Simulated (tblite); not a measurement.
Geometry relaxation of C6H11NO (charge −1) (part 1 of 2)

- system: C6H11NO, charge −1, multiplicity 2
- method: GFN2-xTB geometry optimisation, gas phase (tblite 0.8.0)

It belongs to a series of runs on one base structure; here: electron added.

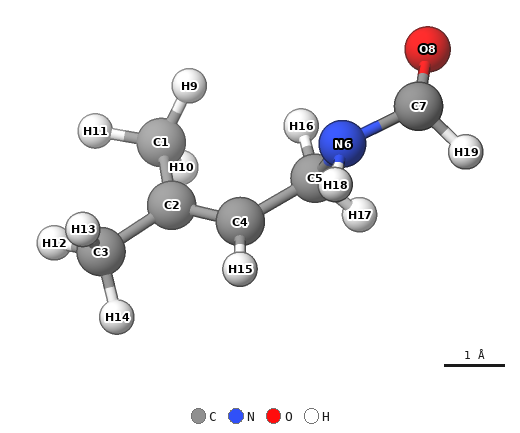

The input geometry (ball-and-stick view, seen at a tilt; atoms are numbered from 1 in the order of the input). Bond lengths as drawn: C–C 1.33 to 1.48 Å, C–H 1.09 to 1.14 Å, C–N 1.43 to 1.44 Å, C–O 1.38 Å and H–N 1.04 Å.

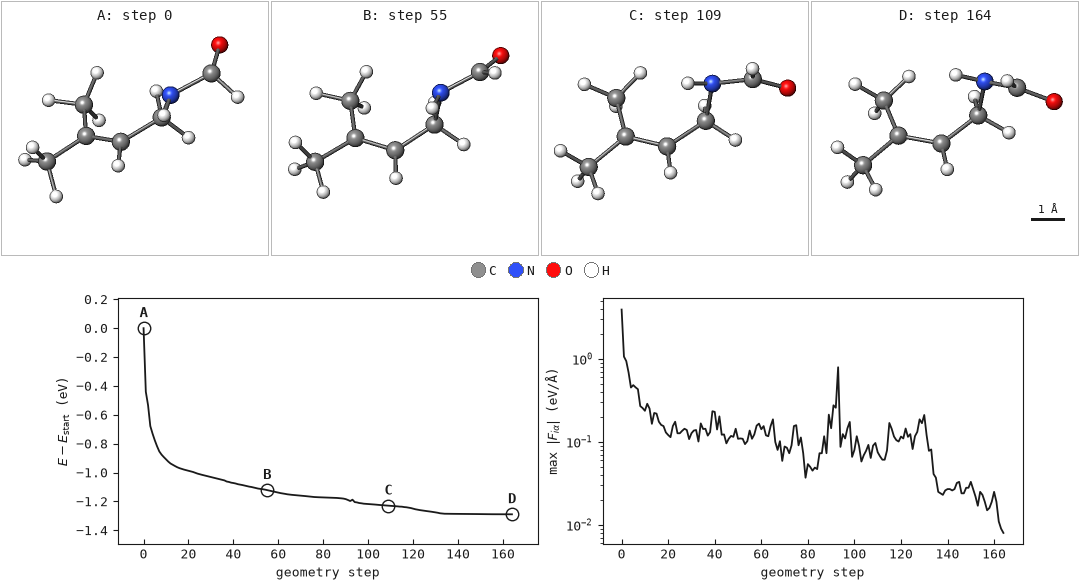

Frames of the relaxation (ball-and-stick view, seen at a tilt) above the curves, on which the letters mark them (steps are counted from 0).

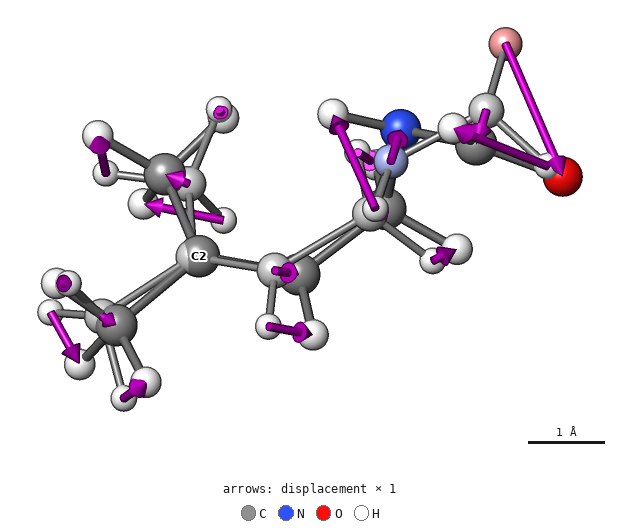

Start (faint) and end (solid) with the displacements as pink arrows, at true length (ball-and-stick view, seen at a tilt). The two geometries are laid on each other by the best rigid fit. The atom that moves furthest after the best rigid fit is O8 (2.17 Å). By element the largest moves are O 2.17 Å, H 1.76 Å, N 0.79 Å, C 0.57 Å. Among the contacts that change: C7–O8 1.377 → 1.251 Å, C5–N6 1.438 → 1.540 Å, C2–C4 1.326 → 1.389 Å, N6–C7 1.431 → 1.374 Å. Among the angles that change: N6–C5–H17 114.9° → 103.6°, N6–C7–O8 116.9° → 125.2°, O8–C7–H19 113.6° → 120.7°. The energy falls by 1.289 eV in 164 geometry steps. Largest force component: 3.9 eV/Å at the start, 0.008 eV/Å at the end. (Atoms are counted from 1 in the order of the input.)

The input and output of the run follow.

**Input file**
```
{"job": {"kind": "relax", "xc": "GFN2-xTB", "basis": "xTB"}, "charge": -1, "multiplicity": 2}
C     -1.488700     1.220800     0.701900
C     -1.289300    -0.099200     0.069500
C     -2.461900    -0.992000    -0.078000
C     -0.113200    -0.549900    -0.346400
C      1.149000     0.214800    -0.219000
N      2.063000    -0.570500     0.566000
C      3.377500    -0.013100     0.666800
O      3.470500     1.284900     1.116300
H     -0.757100     1.483300     1.467100
H     -1.558600     1.973800    -0.114900
H     -2.508900     1.223000     1.197400
H     -3.378700    -0.362900     0.039500
H     -2.382500    -1.764500     0.690600
H     -2.465200    -1.441100    -1.119200
H     -0.098800    -1.549100    -0.789900
H      0.946400     1.156600     0.391600
H      1.548400     0.561000    -1.190300
H      2.004900    -1.568200     0.273800
H      3.933400    -0.198300    -0.269500
```

The first line tells a small driver script what to run in tblite; the rest is the geometry in Å.

Launch command:
```bash
OMP_NUM_THREADS=1 python <driver script> task.json out
```

**What the program printed**
```
step      E/eV     max force
  0    -693.96881    4.069
  1    -694.40909    1.291
  2    -694.50267    1.103
  3    -694.64680    0.699
  4    -694.69906    0.525
  5    -694.74537    0.523
  6    -694.78644    0.535
  7    -694.82224    0.445
  8    -694.84436    0.318
  9    -694.86133    0.261
 10    -694.87664    0.311
 11    -694.89281    0.316
 12    -694.90599    0.302
 13    -694.91519    0.239
 14    -694.92358    0.275
 15    -694.93178    0.304
 16    -694.93824    0.228
 17    -694.94355    0.183
 18    -694.94815    0.178
 19    -694.95216    0.148
 20    -694.95593    0.158
 21    -694.95982    0.122
 22    -694.96451    0.183
 23    -694.97026    0.195
 24    -694.97589    0.153
 25    -694.98045    0.182
 26    -694.98433    0.177
 27    -694.98818    0.163
 28    -694.99223    0.157
 29    -694.99608    0.158
 30    -694.99963    0.142
 31    -695.00342    0.158
 32    -695.00774    0.162
 33    -695.01203    0.137
 34    -695.01535    0.228
 35    -695.01907    0.183
 36    -695.02296    0.177
 37    -695.03072    0.142
 38    -695.03371    0.160
 39    -695.03858    0.236
 40    -695.04111    0.239
 41    -695.04450    0.147
 42    -695.04927    0.204
 43    -695.05183    0.136
 44    -695.05513    0.142
 45    -695.05893    0.121
 46    -695.06306    0.129
 47    -695.06604    0.147
 48    -695.06852    0.141
 49    -695.07208    0.150
 50    -695.07588    0.147
 51    -695.07960    0.110
 52    -695.08168    0.111
 53    -695.08402    0.115
 54    -695.08664    0.130
 55    -695.09013    0.143
 56    -695.09359    0.140
 57    -695.09703    0.135
 58    -695.10018    0.179
 59    -695.10390    0.208
 60    -695.10774    0.159
 61    -695.11101    0.181
 62    -695.11330    0.140
 63    -695.11625    0.140
 64    -695.11914    0.177
 65    -695.12121    0.191
 66    -695.12290    0.108
 67    -695.12423    0.084
 68    -695.12611    0.116
 69    -695.12725    0.086
 70    -695.12877    0.103
 71    -695.13004    0.093
 72    -695.13156    0.109
 73    -695.13327    0.106
 74    -695.13526    0.166
 75    -695.13710    0.181
 76    -695.13808    0.116
 77    -695.13913    0.117
 78    -695.13966    0.076
 79    -695.14020    0.044
 80    -695.14070    0.063
 81    -695.14144    0.057
 82    -695.14196    0.046
 83    -695.14242    0.060
 84    -695.14289    0.062
 85    -695.14352    0.085
 86    -695.14443    0.075
 87    -695.14559    0.123
 88    -695.14716    0.102
 89    -695.14897    0.218
 90    -695.15256    0.147
 91    -695.15874    0.306
 92    -695.16587    0.273
 93    -695.15644    1.153
 94    -695.17313    0.098
 95    -695.17536    0.124
 96    -695.17961    0.164
 97    -695.18151    0.214
 98    -695.18420    0.192
 99    -695.18525    0.074
100    -695.18650    0.100
101    -695.18791    0.167
102    -695.18884    0.093
103    -695.19014    0.078
104    -695.19176    0.074
105    -695.19302    0.084
106    -695.19419    0.095
107    -695.19535    0.081
108    -695.19681    0.092
109    -695.19813    0.100
110    -695.19944    0.076
111    -695.20044    0.086
112    -695.20152    0.079
113    -695.20270    0.078
114    -695.20439    0.085
115    -695.20498    0.209
116    -695.20764    0.202
117    -695.20898    0.130
118    -695.21195    0.115
119    -695.21444    0.104
120    -695.21881    0.123
121    -695.22279    0.132
122    -695.22588    0.185
123    -695.22865    0.128
124    -695.23109    0.175
125    -695.23350    0.128
126    -695.23539    0.138
127    -695.23715    0.139
128    -695.23957    0.213
129    -695.24179    0.190
130    -695.24450    0.226
131    -695.24716    0.125
132    -695.25074    0.091
133    -695.25264    0.116
134    -695.25381    0.050
135    -695.25418    0.049
136    -695.25434    0.033
137    -695.25448    0.036
138    -695.25460    0.031
139    -695.25468    0.034
140    -695.25475    0.033
141    -695.25482    0.032
142    -695.25489    0.029
143    -695.25498    0.033
144    -695.25512    0.037
145    -695.25532    0.038
146    -695.25554    0.031
147    -695.25575    0.030
148    -695.25598    0.030
149    -695.25626    0.039
150    -695.25657    0.040
151    -695.25682    0.035
152    -695.25696    0.023
153    -695.25706    0.019
154    -695.25715    0.026
155    -695.25724    0.024
156    -695.25730    0.020
157    -695.25735    0.016
158    -695.25741    0.016
159    -695.25749    0.024
160    -695.25758    0.030
161    -695.25765    0.022
162    -695.25769    0.013
163    -695.25772    0.010
164    -695.25774    0.009
```

**Trajectory as extended XYZ (Å, eV, eV/Å), 12 of the 165 frames kept, from step=0 to step=164**
```
19
Properties=species:S:1:pos:R:3:forces:R:3 step=0 energy=-693.96881
C    -1.4887    1.2208    0.7019   -1.8070   0.7180   0.1960
C    -1.2893   -0.0992    0.0695   -0.2620  -0.0190   0.3380
C    -2.4619   -0.9920   -0.0780   -1.0000   0.2010  -0.8130
C    -0.1132   -0.5499   -0.3464    1.0720  -0.0360  -0.8830
C     1.1490    0.2148   -0.2190   -1.0480   1.0550   0.7460
N     2.0630   -0.5705    0.5660    0.4260  -0.8930   0.8000
C     3.3775   -0.0131    0.6668   -0.3630   3.8670   0.5420
O     3.4705    1.2849    1.1163   -0.1420  -3.9310  -1.0420
H    -0.7571    1.4833    1.4671   -0.0120   0.0310  -0.3890
H    -1.5586    1.9738   -0.1149    0.3240   0.0060   0.6920
H    -2.5089    1.2230    1.1974    0.9640   0.1280  -0.3080
H    -3.3787   -0.3629    0.0395    0.3900  -0.9150  -0.0320
H    -2.3825   -1.7645    0.6906   -0.5350  -0.1410  -0.2530
H    -2.4652   -1.4411   -1.1192   -0.1730   0.2030   1.2160
H    -0.0988   -1.5491   -0.7899    0.3280   0.2770  -0.0010
H     0.9464    1.1566    0.3916    0.3680  -0.9170  -0.8000
H     1.5484    0.5610   -1.1903    0.1470  -0.2720  -0.1180
H     2.0049   -1.5682    0.2738    0.5750   0.8550   0.0990
H     3.9334   -0.1983   -0.2695    0.7460  -0.2150   0.0100
19
Properties=species:S:1:pos:R:3:forces:R:3 step=15 energy=-694.93178
C    -1.5940    1.2361    0.7169   -0.0530   0.0640   0.0560
C    -1.3778   -0.1103    0.0869   -0.0980  -0.0410   0.0280
C    -2.5672   -1.0230   -0.0655   -0.1140  -0.0940  -0.0510
C    -0.1484   -0.4775   -0.4090   -0.0400   0.0560  -0.0300
C     1.1158    0.2425   -0.2442   -0.0580   0.1080   0.0010
N     2.1589   -0.5134    0.6327    0.1700   0.1240  -0.2190
C     3.4179    0.0930    0.6267   -0.0480   0.0270  -0.0630
O     3.6847    1.1875    1.1767   -0.0350  -0.0230   0.0260
H    -0.8023    1.4522    1.4349   -0.0340   0.0310   0.0210
H    -1.5738    2.0356   -0.0393   -0.0070  -0.0370   0.0700
H    -2.5523    1.3061    1.2404    0.0740  -0.1210  -0.0750
H    -3.5178   -0.4903    0.0381    0.1520   0.0760  -0.0100
H    -2.5801   -1.8319    0.6810    0.0800   0.0740   0.0130
H    -2.5773   -1.5144   -1.0469    0.0720   0.0650   0.0750
H    -0.0857   -1.4334   -0.9180    0.0360  -0.0480  -0.0290
H     0.9957    1.2026    0.2549   -0.0100  -0.0120  -0.0270
H     1.6061    0.4207   -1.2158   -0.0200  -0.0930   0.0050
H     2.2362   -1.4414    0.2219   -0.0440  -0.0680   0.0520
H     4.1517   -0.3314   -0.1192   -0.0230  -0.0860   0.1570
19
Properties=species:S:1:pos:R:3:forces:R:3 step=30 energy=-694.99963
C    -1.6203    1.2082    0.7738    0.0110   0.0570   0.0530
C    -1.3588   -0.1110    0.1063   -0.0160   0.0400  -0.0500
C    -2.5490   -1.0153   -0.0441   -0.0390  -0.0470  -0.0190
C    -0.1534   -0.4433   -0.4814    0.0420   0.0520   0.0190
C     1.1049    0.2825   -0.3658    0.0340   0.0640  -0.0200
N     2.1727   -0.4579    0.5366   -0.0400  -0.0490   0.1270
C     3.4333    0.0838    0.6590   -0.0920   0.0600  -0.0680
O     3.6863    1.2242    1.1052    0.0320   0.0090  -0.0630
H    -0.8712    1.4513    1.5263    0.1150  -0.0590   0.0260
H    -1.6291    2.0424    0.0585    0.0160  -0.0260  -0.0430
H    -2.5926    1.1971    1.2682   -0.0040  -0.0070   0.0250
H    -3.4811   -0.4503    0.0124   -0.0210   0.0150  -0.0430
H    -2.5965   -1.7838    0.7389    0.0360  -0.0310   0.0450
H    -2.5310   -1.5373   -1.0028    0.0170  -0.0510  -0.0180
H    -0.0986   -1.4052   -0.9860   -0.0160   0.0450  -0.0240
H     0.9905    1.2638    0.0852    0.0150   0.0090   0.0970
H     1.6014    0.4038   -1.3360    0.0070  -0.0730  -0.0920
H     2.2229   -1.4152    0.2013   -0.0500  -0.0280  -0.0330
H     4.2599   -0.5283    0.1977   -0.0480   0.0200   0.0810
```

Cost: the GFN2-xTB geometry optimisation behind this (19 atoms in its input) took 0.91 s (wall time) on one thread of Arm Neoverse V2, with a peak memory of 0.18 GiB. The host was shared with other jobs, which can slow a run.
